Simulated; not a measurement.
**MoSe: single-point calculation (part 1 of 3)**

MoSe (Fm-3m, 4 atoms in the cell), computed with DFT HSE06, scalar-relativistic, plane waves, PAW (unnamed code).

The structure was built on a prototype by a generator; it need not be a known phase. The run did not end well. It belongs to a series of runs on one base structure; here: ferromagnetic, doubled cell.

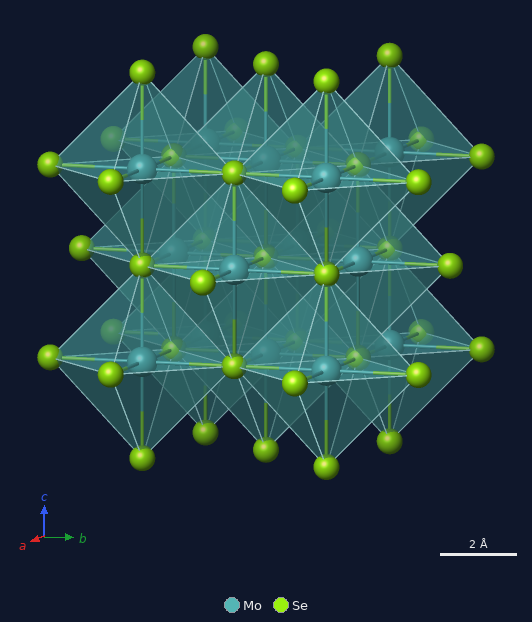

**Figure 1.** The input geometry (polyhedral view of the cell 2 times as large as that of the calculation, set on its symmetry axes, seen slightly off an axis; polyhedra are completed across the faces of the cell). An atom can appear more than once, as a periodic image.

Input
```yaml
crystal:
  lattice:
    - [0.0, 2.5748516654, 2.5748516654]
    - [5.1497033308, 2.5748516654, 2.5748516654]
    - [5.1497033308, 5.1497033308, 0.0]
  atoms:
    - { symbol: Mo, position: [1.0, 0.0, 0.0], spin: 2.0 }
    - { symbol: Se, position: [0.5, 0.5, 0.0] }
    - { symbol: Mo, position: [1.0, 0.0, 0.5], spin: 2.0 }
    - { symbol: Se, position: [0.5, 0.5, 0.5] }
basis:
  ecutwfc: 420
kpoints:
  mp_grid: { grid: [6, 6, 6] }
hamiltonian:
  xc: hse06
scf:
  occupations: { method: gaussian, width: 0.05 }
  lower_state_search: "off"
output:
  forces: true
  stress: true
  eigenvalues: true
  populations: true
magnetization:
  spin_polarized: true
```

Run on 1 thread of Oxide Virtual Turin-like (Zen 5), 32 GiB of memory available, shared host.

Launched with:
```bash
dft run input.yaml --threads 1 --pin off --max-ram 2560MiB --backend cpu --events-out ev --progress --plain --runs-dir out
```

The program's output
```
Warning: output.stress: scf.convergence.dr2_threshold = 1e-7 eV (the SCF's general default) is looser than the 4e-10 eV advised for a printed stress (1e-10 eV for each atom of the cell: 4). What an SCF threshold leaves in a stress goes as its square root, and in the free energy as the threshold itself, and one threshold admits the most on a small cell: of the crystals measured, under no hybrid functional and no lock of the moments, on runs that ended without the residual-converged pass, on stresses that held no estimate of that error, the worst erred by over 100 MPa in a component at 1e-7 eV an atom and by under 5 at 1e-10. Set scf.convergence.dr2_threshold to 4e-10 eV or tighter. The threshold is an SCF's pass mark: one that does not reach it within its budget of iterations ends unconverged, or closes short of it on a stop that the run arms, and scf.convergence.dr2_threshold's page says what that costs each kind of run
Warning: output.stress: scf.exx.energy_threshold = 1e-6 eV is looser than the 4e-8 eV advised for a stress under a hybrid functional (1e-8 eV for each atom of the cell: 4). Every SCF of the exchange loop can meet its threshold on dr2 while the loop round them stops early: no threshold on dr2 bounds what that leaves in the stress. Set scf.exx.energy_threshold to 4e-8 eV or tighter. The threshold is the loop's pass mark: a loop that does not reach it within its budget of cycles ends unconverged, and scf.exx.energy_threshold's page has the law
basis.fft_grid_basis auto: the FFT boxes are laid along the combinations [[1, 0, 0], [0, 1, -1], [-1, 1, 0]] of the cell's own vectors, 3.641, 3.641 and 5.150 Å long. The dense box has 25×25×36 points. Along the cell's own vectors, as sized, it would have 25×45×50, 2.50 times as many. Of the 32 symmetry operations that the crystal satisfies within crystal.symmetry.tolerance (time reversal apart; of a slab, those that keep its plane) the dense box along the cell's own vectors carries 4, and the one as laid loses 2 of those. basis.fft_grid_basis: typed keeps the cell's own vectors: state it where this run's energies or levels are differenced outside the engine with another run's, or held beside a run that keeps those vectors.
Engine: dft, x86_64-unknown-linux-gnu
Pseudopotentials: kind: paw
Pseudopotential: Mo, paw, valence charge 14, recommended cutoff 420 eV (normal), Mo.paw
Pseudopotential: Se, paw, valence charge 16, recommended cutoff 420 eV (normal), Se.paw
Functional definition: HSE06
  parameter a = 0.25
  parameter omega = 0.11/bohr
  exchange = pbe_x - a*pbe_x_sr(omega) + a*exact_x_sr(omega)
  correlation = pbe_c
Crystal: 4 atoms, lattice volume = 68.284 Å³
Basis set: ecut = 420 eV, 1337 PW (Γ), FFT grids on a1, a2−a3, −a1+a2, exchange–correlation on 50×50×72 points (8 copies of the dense FFT grid, shifted against one another)
Bands: 39, of which v1, the nominal top of the filled ones, is band 30 counted from 1 (29 counted from 0)
Symmetry: 32 space group operations
Space group: Fm-3m (ITA 225), of the structure as read, at distance tolerance 4.1e-5 Å
Magnetic group: BNS 225.116 (UNI 1618), of the structure as read, at distance tolerance 4.1e-5 Å
k-points: 40 of 216
Non-local potential: Mo, projectors of the file, l = 0: 3, l = 1: 2, l = 2: 2, l = 3: 1
Non-local potential: Se, projectors of the file, l = 0: 2, l = 1: 2, l = 2: 3, l = 3: 1
PAW form: soft (Blöchl's): semilocal exchange-correlation on the pseudo side does not see the compensation charge
PAW frozen core: Mo, regenerated for the run's functional, and the local potential with it (the file was generated under x = pbe(κ = 0.804, μ = 0.2195149727645171), c = pbe(β = 0.06672455060314922))
PAW frozen core: Se, regenerated for the run's functional, and the local potential with it (the file was generated under x = pbe(κ = 0.804, μ = 0.2195149727645171), c = pbe(β = 0.06672455060314922))
PAW one-centre angular grid: Mo, 590 points (default); XC on 64 Gauss nodes
PAW one-centre angular grid: Se, 590 points (default); XC on 64 Gauss nodes
Initial density: superposition of atomic densities (chi_scale 0.1, normalization cell)
Starting moments: Σ|m| = 4 μB on 2 of 4 sites
Initial wavefunctions: pseudopotential atomic-orbital guess
Functional: x = pbe(κ = 0.804, μ = 0.2195149727645171), c = pbe(β = 0.06672455060314922), warm-up for x = pbe(κ = 0.804, μ = 0.2195149727645171) + 0.25 (exact − pbe) at short range (hse, ω = 0.20786987370883472 Å⁻¹), c = pbe(β = 0.06672455060314922); HSE06 as pw.x's `hse` composes it (authors' and Libxc's form: `xc: wpbeh`)
iter 1 solved again at ethr=5.37e-3 eV; its pass at ethr=1.00e-1 eV (dr2=3.22e0 eV) is discarded
SCF iter   1: F=—  HF=-20848.201500 eV  |F-HF|=—  |Δ(HF+E_count)|=         —  Δρ=6.71e-2 (↑6.71e-2 ↓3.20e-2)  dr2=3.31e0  dr2_m=1.22e0  M=2.419 μB ∫|m|=2.458 μB  β_m=0.30  ethr=5.37e-3  ⟨swp⟩=3.1  Hψ=14694  notcnv=0
preconditioner: auto → Kerker (q_TF=auto, 2.670 Å⁻¹)  [metal: Δε(μ)=0.000 eV  Ē_g=9.096 eV  σ=0.050 eV  W_gap=0.00  n_scr=20 (ndim 8)  ℏωp=22.0 eV  f_vac=0.000  D(μ)=6.18/eV (n_scr^D=66)]
spin=Collinear: Kerker preconditioning applied to the charge; magnetization (m = ρ↑ − ρ↓) channel mixes plain (no charge-response kernel on spin).
SCF iter   2: F=—  HF=-20847.838478 eV  |F-HF|=—  |Δ(HF+E_count)|=   3.63e-1  Δρ=4.68e-2 (↑4.68e-2 ↓2.59e-2)  dr2=1.21e0  dr2_m=6.95e-1  M=2.200 μB ∫|m|=2.258 μB  β_m=0.30  ethr=5.37e-3  ⟨swp⟩=2.5  Hψ=6308  notcnv=0  defer=8
iter 3 solved again at ethr=6.70e-5 eV; its pass at ethr=2.01e-3 eV (dr2=4.02e-2 eV) is discarded
SCF iter   3: F=—  HF=-20847.666236 eV  |F-HF|=—  |Δ(HF+E_count)|=   1.72e-1  Δρ=2.44e-2 (↑2.01e-2 ↓2.44e-2)  dr2=4.06e-2  dr2_m=2.92e-1  M=2.330 μB ∫|m|=2.376 μB  β_m=0.30  ethr=6.70e-5  ⟨swp⟩=2.6  Hψ=13391  notcnv=0  defer=22
SCF iter   4: F=—  HF=-20847.723467 eV  |F-HF|=—  |Δ(HF+E_count)|=   5.72e-2  Δρ=1.98e-2 (↑1.98e-2 ↓1.68e-2)  dr2=3.12e-2  dr2_m=2.05e-1  M=2.105 μB ∫|m|=2.165 μB  β_m=0.30  ethr=6.70e-5  ⟨swp⟩=3.3  Hψ=8338  notcnv=0  defer=12
SCF iter   5: F=—  HF=-20847.751838 eV  |F-HF|=—  |Δ(HF+E_count)|=   2.84e-2  Δρ=1.50e-2 (↑1.45e-2 ↓1.50e-2)  dr2=4.57e-4  dr2_m=1.35e-1  M=1.941 μB ∫|m|=2.011 μB  β_m=0.30  ethr=5.20e-5  ⟨swp⟩=3.1  Hψ=6839  notcnv=0  defer=5
SCF iter   6: F=—  HF=-20847.775885 eV  |F-HF|=—  |Δ(HF+E_count)|=   2.40e-2  Δρ=1.24e-2 (↑1.24e-2 ↓1.23e-2)  dr2=3.28e-4  dr2_m=9.52e-2  M=1.793 μB ∫|m|=1.868 μB  β_m=0.30  ethr=7.62e-7  ⟨swp⟩=3.9  Hψ=8205  notcnv=0  defer=2
SCF iter   7: F=—  HF=-20847.794057 eV  |F-HF|=—  |Δ(HF+E_count)|=   1.82e-2  Δρ=1.01e-2 (↑1.01e-2 ↓1.00e-2)  dr2=2.00e-4  dr2_m=6.30e-2  M=1.697 μB ∫|m|=1.770 μB  β_m=0.30  ethr=5.47e-7  ⟨swp⟩=3.5  Hψ=7958  notcnv=0
SCF iter   8: F=—  HF=-20847.806832 eV  |F-HF|=—  |Δ(HF+E_count)|=   1.28e-2  Δρ=8.24e-3 (↑8.16e-3 ↓8.24e-3)  dr2=1.79e-5  dr2_m=4.21e-2  M=1.616 μB ∫|m|=1.687 μB  β_m=0.30  ethr=3.34e-7  ⟨swp⟩=3.7  Hψ=7439  notcnv=0
SCF iter   9: F=—  HF=-20847.815876 eV  |F-HF|=—  |Δ(HF+E_count)|=   9.04e-3  Δρ=6.80e-3 (↑6.80e-3 ↓6.70e-3)  dr2=5.08e-5  dr2_m=2.85e-2  M=1.550 μB ∫|m|=1.616 μB  β_m=0.30  ethr=2.99e-8  ⟨swp⟩=4.0  Hψ=8847  notcnv=0
SCF iter  10: F=—  HF=-20847.822328 eV  |F-HF|=—  |Δ(HF+E_count)|=   6.45e-3  Δρ=5.59e-3 (↑5.59e-3 ↓5.50e-3)  dr2=4.24e-5  dr2_m=1.92e-2  M=1.497 μB ∫|m|=1.559 μB  β_m=0.30  ethr=2.99e-8  ⟨swp⟩=4.0  Hψ=7852  notcnv=0
Mixer restart at iter 10: flushing history
spin-set hold released at iteration 10 (site moments contracting): the magnetisation degrees of freedom join the quasi-Newton model from the next iteration; the mixer history was flushed
SCF iter  11: F=—  HF=-20847.826942 eV  |F-HF|=—  |Δ(HF+E_count)|=   4.61e-3  Δρ=4.68e-3 (↑4.68e-3 ↓4.58e-3)  dr2=4.86e-5  dr2_m=1.34e-2  M=1.449 μB ∫|m|=1.508 μB  β_m=0.45  ethr=2.99e-8  ⟨swp⟩=4.0  Hψ=7883  notcnv=0
SCF iter  12: F=—  HF=-20847.838862 eV  |F-HF|=—  |Δ(HF+E_count)|=   1.19e-2  Δρ=2.47e-3 (↑2.41e-3 ↓2.47e-3)  dr2=6.90e-5  dr2_m=3.68e-3  M=1.231 μB ∫|m|=1.281 μB  β_m=0.65  ethr=2.99e-8  ⟨swp⟩=5.0  Hψ=9157  notcnv=0
SCF iter  13: F=—  HF=-20847.849967 eV  |F-HF|=—  |Δ(HF+E_count)|=   1.11e-2  Δρ=1.84e-3 (↑1.84e-3 ↓1.60e-3)  dr2=1.18e-4  dr2_m=1.84e-3  M=0.870 μB ∫|m|=0.935 μB  β_m=0.80  ethr=2.99e-8  ⟨swp⟩=5.0  Hψ=10564  notcnv=0
SCF iter  14: F=—  HF=-20847.856997 eV  |F-HF|=—  |Δ(HF+E_count)|=   7.03e-3  Δρ=1.09e-3 (↑6.80e-4 ↓1.09e-3)  dr2=2.93e-4  dr2_m=3.43e-4  M=0.465 μB ∫|m|=0.528 μB  β_m=0.86  ethr=2.99e-8  ⟨swp⟩=5.1  Hψ=11303  notcnv=0
SCF iter  15: F=—  HF=-20847.858711 eV  |F-HF|=—  |Δ(HF+E_count)|=   1.71e-3  Δρ=9.84e-4 (↑6.50e-4 ↓9.84e-4)  dr2=1.17e-4  dr2_m=3.53e-4  M=0.218 μB ∫|m|=0.259 μB  β_m=0.93  ethr=2.99e-8  ⟨swp⟩=5.0  Hψ=10738  notcnv=0
SCF iter  16: F=—  HF=-20847.858939 eV  |F-HF|=—  |Δ(HF+E_count)|=   2.28e-4  Δρ=5.68e-4 (↑4.40e-4 ↓5.68e-4)  dr2=2.93e-5  dr2_m=1.48e-4  M=0.267 μB ∫|m|=0.307 μB  β_m=0.96  ethr=2.99e-8  ⟨swp⟩=4.0  Hψ=8926  notcnv=0
SCF iter  17: F=—  HF=-20847.859534 eV  |F-HF|=—  |Δ(HF+E_count)|=   5.95e-4  Δρ=2.22e-4 (↑1.65e-4 ↓2.22e-4)  dr2=3.35e-6  dr2_m=2.13e-5  M=0.124 μB ∫|m|=0.141 μB  β_m=0.98  ethr=2.99e-8  ⟨swp⟩=5.0  Hψ=9102  notcnv=0  defer=1
SCF iter  18: F=—  HF=-20847.859587 eV  |F-HF|=—  |Δ(HF+E_count)|=   5.34e-5  Δρ=1.17e-4 (↑1.14e-4 ↓1.17e-4)  dr2=1.24e-6  dr2_m=7.51e-6  M=0.093 μB ∫|m|=0.106 μB  β_m=0.99  ethr=5.59e-9  ⟨swp⟩=4.5  Hψ=8363  notcnv=0
SCF iter  19: F=—  HF=-20847.859614 eV  |F-HF|=—  |Δ(HF+E_count)|=   2.67e-5  Δρ=4.79e-5 (↑3.05e-5 ↓4.79e-5)  dr2=2.21e-7  dr2_m=8.56e-7  M=0.061 μB ∫|m|=0.069 μB  β_m=0.85  ethr=2.07e-9  ⟨swp⟩=5.0  Hψ=9341  notcnv=0
SCF iter  20: F=—  HF=-20847.859615 eV  |F-HF|=—  |Δ(HF+E_count)|=   1.36e-6  Δρ=2.32e-5 (↑2.04e-5 ↓2.32e-5)  dr2=2.74e-8  dr2_m=2.83e-7  M=0.056 μB ∫|m|=0.064 μB  β_m=0.92  ethr=3.69e-10  ⟨swp⟩=4.0  Hψ=8529  notcnv=0
SCF iter  21: F=-20847.859618 eV  HF=-20847.859618 eV  |F-HF|=5.55e-8  |Δ(HF+E_count)|=   2.19e-6  Δρ=1.29e-5 (↑9.73e-6 ↓1.29e-5)  dr2=2.63e-8  dr2_m=6.71e-8  M=0.044 μB ∫|m|=0.051 μB  ethr=4.56e-11  ⟨swp⟩=5.1  Hψ=9690  notcnv=0
SCF 1 converged in 21 iterations: F = -20847.859618 eV  dr2 = 2.63e-8
  greatest PAW one-centre occupation: 1.000 electrons in one spin orbital (limit 2), on the Se atom at site 3 (counted from 0), in its partial waves of l = 2
the exchange loop starts from a state that holds at most 0.1 of the starting moments in size: the semilocal warm-up ended with an absolute magnetisation of 5.0e-2 μB, where they sum to 4 μB in size (2 sites). The loop is not seeded from them.
Initial density: handed on by an earlier stage of this run
Starting moments: Σ|m| = 4 μB on 2 of 4 sites; this step starts from the density that it was given
Initial wavefunctions: those handed on with the density
Functional: x = pbe(κ = 0.804, μ = 0.2195149727645171) + 0.25 (exact − pbe) at short range (hse, ω = 0.20786987370883472 Å⁻¹), c = pbe(β = 0.06672455060314922); HSE06 as pw.x's `hse` composes it (authors' and Libxc's form: `xc: wpbeh`)
Exchange kernel: α = 0.2500, screened, ω = 0.2079 Å⁻¹, Wigner–Seitz truncation, v(0) = 1046.5541 eV·Å³, q-mesh 6×6×6, nearest image of the exchange supercell L = 21.85 Å, pair-density grid 18×18×24, without the augmentation charges, whose exchange is taken in its separable form by FFT convolution over the k-point mesh (sized by the pseudopotential files, 25×25×36 at the most), smooth part of the exact exchange by density-matrix convolution
Frozen-core exchange: fock
iter 1 solved again at ethr=1.23e-4 eV; its pass at ethr=1.00e-1 eV (dr2=7.39e-2 eV) is discarded
```

Time and hardware: the HSE06 single point behind this (4 atoms in its input) was stopped at its time limit after 12 min of wall time on one thread of virtual AMD Turin (Zen 5). The machine was shared, and the unnamed code was a development build.
